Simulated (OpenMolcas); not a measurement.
# A workflow on triplet P2H2

We compute a single-point energy (UHF/STO-3G), then a single-point energy (CASSCF(2,2)/STO-3G), then a single-point energy (CASPT2(2,2)/STO-3G), then a single-point energy (SC-NEVPT2(2,2)/STO-3G), then the energy (MRCI(2,2)/STO-3G) of triplet P2H2. 

The calculation is run with OpenMolcas 26.06.

## 1. The molecule

P2H2 has 4 atoms, charge 0, and is taken as a triplet. As SMILES of the parent species, `[H]/P=P/[H]`. The shape is that of a GFN2-xTB optimisation. That shape belongs to the parent species and isn't relaxed for this state.

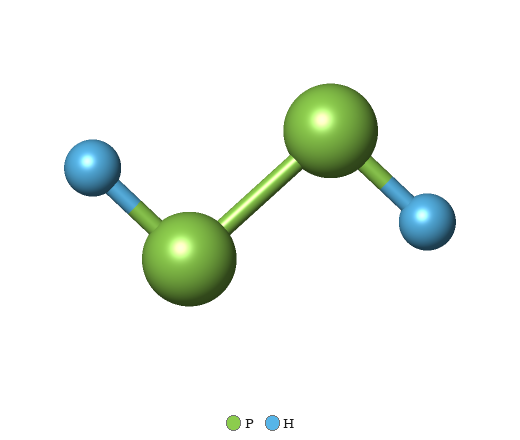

Viewed from a chosen angle; phosphorus green, hydrogen blue.

## 2. A single-point energy at UHF/STO-3G (run 1)

The input, input.xyz:

```xyz
4

P     -0.024370    -1.003630     0.088350
P      0.024420     1.003540    -0.088260
H      1.037260    -1.067570     1.003320
H     -1.037310     1.067660    -1.003410
```

The input, step1.inp:

```
* H2P2 Hartree-Fock

&GATEWAY
 BASLIB=$CurrDir
 COORD=input.xyz
 BASIS=STO-3G
 GROUP=NoSym

&SEWARD

&SCF
 UHF
 SPIN=3
 SCRAMBLE=0.25
 PRORBITALS=1 1
```

The basis set STO-3G is read from a file made from the Basis Set Exchange's data (not shown).

The run is started by

```bash
$ export MOLCAS_MEM=1860
$ pymolcas step1.inp > step1.log
```

What it wrote:

```text
--- Start Module: gateway ---
[...]
--- Stop Module: gateway /rc=_RC_ALL_IS_WELL_ ---
--- Start Module: seward ---
[...]
      Basis functions           20
--- Stop Module: seward /rc=_RC_ALL_IS_WELL_ ---
--- Start Module: scf ---
[...]
       Convergence after  19 Iterations
[...]
::    Total SCF energy                               -674.9029922677
[...]
      Total spin, S                                     1.0029379274
[...]
      Total electronic charge=   32.000000
      Total            charge=   -0.000000
[...]
      Dipole Moment (debye):
      Origin of the operator (angstrom)=    0.0000   -0.0000    0.0000
                   X=  1.5146E-04               Y= -1.0709E-04               Z=  6.6783E-05           Total=  1.9716E-04
      Quadrupole Moment (debye*angstrom):
[...]
--- Stop Module: scf /rc=_RC_ALL_IS_WELL_ ---
[...]
```

Wall time 2.1 s (1 thread of Arm Neoverse V2, shared host); peak memory 0.37 GiB.

## 3. The energy at CASSCF(2,2)/STO-3G (run 2)

input.xyz is that of step 2.

The input, step2.inp:

```
&GATEWAY
  BASLIB=$CurrDir
  COORD=input.xyz
  BASIS=STO-3G
  GROUP=NoSym

&SEWARD

&RASSCF
  FILEORB=$CurrDir/step1.UnaOrb
  SPIN=3
  NACTEL=2 0 0
  INACTIVE=15
  RAS2=2
  ORBLISTING=Nothing
```

The basis set STO-3G is read from a file made from the Basis Set Exchange's data (not shown).

The run is started by

```bash
$ export MOLCAS_MEM=1860
$ pymolcas step2.inp > step2.log
```

What it wrote:

```text
--- Start Module: gateway ---
[...]
--- Stop Module: gateway /rc=_RC_ALL_IS_WELL_ ---
--- Start Module: seward ---
[...]
      Basis functions           20
--- Stop Module: seward /rc=_RC_ALL_IS_WELL_ ---
--- Start Module: rasscf ---
[...]
      Number of active orbitals                  2
[...]
      Spin quantum number                      1.0
[...]
      Active orbitals                            2
[...]
      Number of CSFs                             1
[...]
      Number of root(s) required                 1
[...]
      Convergence after  7 iterations
[...]
      printout of CI-coefficients larger than  0.05 for root  1
      energy=    -674.900590
      conf/sym  11     Coeff  Weight
             1  uu   1.00000 1.00000
      Natural orbitals and occupation numbers for root  1
      sym 1:   1.000000   1.000000
      ************************************************************************************************************************
      *                                                    Final results                                                     *
[...]
::    RASSCF root number  1 Total energy:   -674.90058982
[...]
      Total electronic charge=   32.000000
      Total            charge=   -0.000000
[...]
      Dipole Moment (debye):
      Origin of the operator (angstrom)=    0.0000   -0.0000    0.0000
                   X=  1.6568E-04               Y= -1.0832E-04               Z=  5.7112E-05           Total=  2.0602E-04
      Quadrupole Moment (debye*angstrom):
[...]
--- Stop Module: rasscf /rc=_RC_ALL_IS_WELL_ ---
[...]
```

Run time: 1.9 s. Hardware: 1 thread of Arm Neoverse V2, shared host; peak memory 0.37 GiB.

## 4. The energy at CASPT2(2,2)/STO-3G (run 3)

input.xyz is that of step 3.

The input, step3.inp:

```
* H2P2 CASPT2

&gateway
 baslib=$CurrDir
 coord=input.xyz
 basis=STO-3G
 group=NoSym

&seward

&rasscf
 fileorb=$CurrDir/step2.RasOrb
 spin=3
 nactel=2 0 0
 inactive=15
 ras2=2
 orblisting=Nothing

&caspt2
 imaginary=0.1
 frozen=10
```

The basis set STO-3G is read from a file made from the Basis Set Exchange's data (not shown).

The run is started by

```bash
$ export MOLCAS_MEM=1860
$ pymolcas step3.inp > step3.log
```

What it wrote:

```text
--- Start Module: gateway ---
[...]
--- Stop Module: gateway /rc=_RC_ALL_IS_WELL_ ---
[...]
      Basis functions           20
[...]
--- Start Module: rasscf ---
[...]
      Number of active orbitals                  2
[...]
      Spin quantum number                      1.0
[...]
      Active orbitals                            2
[...]
      Number of CSFs                             1
[...]
      Number of root(s) required                 1
[...]
      Convergence after  4 iterations
[...]
      printout of CI-coefficients larger than  0.05 for root  1
      energy=    -674.900590
      conf/sym  11     Coeff  Weight
             1  uu   1.00000 1.00000
      Natural orbitals and occupation numbers for root  1
      sym 1:   1.000000   1.000000
      ************************************************************************************************************************
      *                                                    Final results                                                     *
[...]
::    RASSCF root number  1 Total energy:   -674.90058982
[...]
      Total electronic charge=   32.000000
      Total            charge=   -0.000000
[...]
      Dipole Moment (debye):
      Origin of the operator (angstrom)=    0.0000   -0.0000    0.0000
                   X=  1.6340E-04               Y= -1.0787E-04               Z=  5.9800E-05           Total=  2.0472E-04
      Quadrupole Moment (debye*angstrom):
[...]
--- Stop Module: rasscf /rc=_RC_ALL_IS_WELL_ ---
--- Start Module: caspt2 ---
[...]
 ###    WARNING: User changed nr of frozen orbitals.                         ###
 ###############################################################################
[...]
      E2 (Variational):          -0.0430516660
      Total energy:            -674.9436414893
[...]
      Reference weight:           0.97699
[...]
::    CASPT2 Root  1     Total energy:   -674.94364149
[...]
--- Stop Module: caspt2 /rc=_RC_ALL_IS_WELL_ ---
[...]
```

Run time: 2 s. Hardware: 1 thread of Arm Neoverse V2, shared host; peak memory 0.37 GiB.

## 5. A single-point energy at SC-NEVPT2(2,2)/STO-3G (run 4)

input.xyz is that of step 4.

The input, step4.inp:

```
* H2P2 NEVPT2

&gateway
 baslib = $CurrDir
 coord = input.xyz
 basis = STO-3G
 group = NoSym

&seward

&rasscf
 fileorb = $CurrDir/step2.RasOrb
 spin = 3
 nactel = 2 0 0
 inactive = 15
 ras2 = 2
 orblisting = Nothing

&caspt2
 sc-nevpt2
 frozen = 10
```

The basis set STO-3G is read from a file made from the Basis Set Exchange's data (not shown).

The run is started by

```bash
$ export MOLCAS_MEM=1860
$ pymolcas step4.inp > step4.log
```

What it wrote:

```text
--- Start Module: gateway ---

                                              &GATEWAY

                       available to each process: 1.9 GB of memory, 1 thread

 Basis Set     1 Label: P.STO-3G
 Basis set is read from library:.
 basistype.tbl is not found

 Basis Set     2 Label: H.STO-3G
 Basis set is read from library:.
 basistype.tbl is not found

++    Symmetry information:
      ---------------------

                    Character Table for C1

                             E
                    a        1  x, y, xy, Rz, z, xz, Ry, yz, Rx, I
--

++    Basis set information:
      ----------------------

      Basis set label: P.STO-3G.........

[... 175 lines left out ...]
                                         RASSCF iterations: Energy and convergence statistics
[... 19 lines left out ...]
      printout of CI-coefficients larger than  0.05 for root  1
[... 4 lines left out ...]
      Natural orbitals and occupation numbers for root  1
[... 10 lines left out ...]
      RASSCF energy for state  1                   -674.90058982
[... 13 lines left out ...]
      Von Neumann Entropy (Root   1) =  1.00000
[... 57 lines left out ...]
      Spin density orbitals for root   1 are written to the SPDORB.1 file
[... 74 lines left out ...]
 Compute H0 matrices for state    1
[... 4 lines left out ...]
********************************************************************************
  NEVPT2 EQUATION SOLUTION
--------------------------------------------------------------------------------
 ###############################################################################
 ###    Location: AixRd                                                      ###
 ###    File: LUCIEX                                                         ###
 ###    Premature abort while reading buffer from disk                       ###
 ###    End of file reached                                                  ###
 ###############################################################################

--- Stop Module: caspt2 /rc=-6 ---

.########################.
.# Non-zero return code #.
.########################.

    Timing: Wall=1.67 User=1.04 System=0.35
```

Run time: 1.9 s. Hardware: 1 thread of Arm Neoverse V2, shared host; peak memory 0.37 GiB.

The run ended with an error.

## 6. A single-point energy at MRCI(2,2)/STO-3G (run 5)

input.xyz is that of step 5.

The input, step5.input:

```
&GATEWAY
  BasLib=$CurrDir
  Coord=input.xyz
  Basis=STO-3G
  Group=NoSym

&SEWARD

&RASSCF
  FileOrb=$CurrDir/step2.RasOrb
  Spin=3
  Nactel=2 0 0
  Inactive=15
  Ras2=2
  OrbListing=Nothing

&MOTRA
  LumOrb
  Frozen=10

&GUGA
  Electrons=12
  Spin=3
  Inactive=5
  Active=2
  CIAll=1

&MRCI
  SDCI
```

The basis set STO-3G is read from a file made from the Basis Set Exchange's data (not shown).

The run is started by

```bash
$ export MOLCAS_MEM=1860
$ pymolcas step5.input > step5.log
```

What it wrote:

```text
--- Start Module: gateway ---
[...]
--- Stop Module: gateway /rc=_RC_ALL_IS_WELL_ ---
[...]
      Basis functions           20
[...]
      Number of active orbitals                  2
[...]
      Spin quantum number                      1.0
[...]
      Active orbitals                            2
[...]
      Number of CSFs                             1
[...]
      Number of root(s) required                 1
[...]
      Convergence after  4 iterations
[...]
      printout of CI-coefficients larger than  0.05 for root  1
      energy=    -674.900590
      conf/sym  11     Coeff  Weight
             1  uu   1.00000 1.00000
      Natural orbitals and occupation numbers for root  1
      sym 1:   1.000000   1.000000
      ************************************************************************************************************************
      *                                                    Final results                                                     *
[...]
::    RASSCF root number  1 Total energy:   -674.90058982
[...]
      Dipole Moment (debye):
      Origin of the operator (angstrom)=    0.0000   -0.0000    0.0000
                   X=  1.6340E-04               Y= -1.0787E-04               Z=  5.9800E-05           Total=  2.0472E-04
      Quadrupole Moment (debye*angstrom):
[...]
      *** WARNING: Default frozen orbitals is overwritten by user input.
      *** Default values:  10
[...]
--- Start Module: guga ---
[...]
--- Stop Module: guga /rc=_RC_ALL_IS_WELL_ ---
--- Start Module: mrci ---
[...]
       (But an ACPF correction will be computed)
       USE THE DEFAULT ACPF G-VALUE GFAC=  0.16666666666666666
[...]
                      CI ENERGY:  -674.96295444
[...]
                ACPF CORRECTION:    -0.00275482
[...]
      Total electronic charge=   32.000000
      Total            charge=    0.000000
[...]
     ACPF CORRECTION:     -0.00275482
[...]
  CI State   1     Total energy:   -674.96295444     QDav:     -0.00333526     QACPF:     -0.00275482
[...]
--- Stop Module: mrci /rc=_RC_ALL_IS_WELL_ ---
[...]
```

Run time: 2 s. Hardware: 1 thread of Arm Neoverse V2, shared host; peak memory 0.37 GiB.

## 7. Summary of results

| quantity | value |
| --- | --- |
| run 1, UHF/STO-3G: total energy | -674.90299 Eh |
| run 1, UHF/STO-3G: dipole moment | 0.00 D |
| run 1, UHF/STO-3G: HOMO energy (highest over α and β) | -5.37 eV |
| run 1, UHF/STO-3G: LUMO energy (lowest over α and β) | 4.53 eV |
| run 1, UHF/STO-3G: ⟨S²⟩ | 2.009 |
| run 2, CASSCF(2,2)/STO-3G: total energy | -674.90059 Eh |
| run 2, CASSCF(2,2)/STO-3G: dipole moment (CASSCF density) | 0.00 D |
| run 3, CASPT2(2,2)/STO-3G: total energy | -674.94364 Eh |
| run 3, CASPT2(2,2)/STO-3G: dipole moment (CASSCF density) | 0.00 D |
| run 5, MRCI(2,2)/STO-3G: total energy | -674.96295 Eh |
| run 5, MRCI(2,2)/STO-3G: dipole moment (CASSCF density) | 0.00 D |
| run 4, SC-NEVPT2(2,2)/STO-3G | no result (crashed) |

In words: Mulliken charges (run 1, UHF/STO-3G) run from -0.14 on H4 to +0.14 on P1. Mulliken charges (run 2, CASSCF(2,2)/STO-3G) run from -0.14 on H3 to +0.14 on P1. 1 of the 5 runs did not end normally.
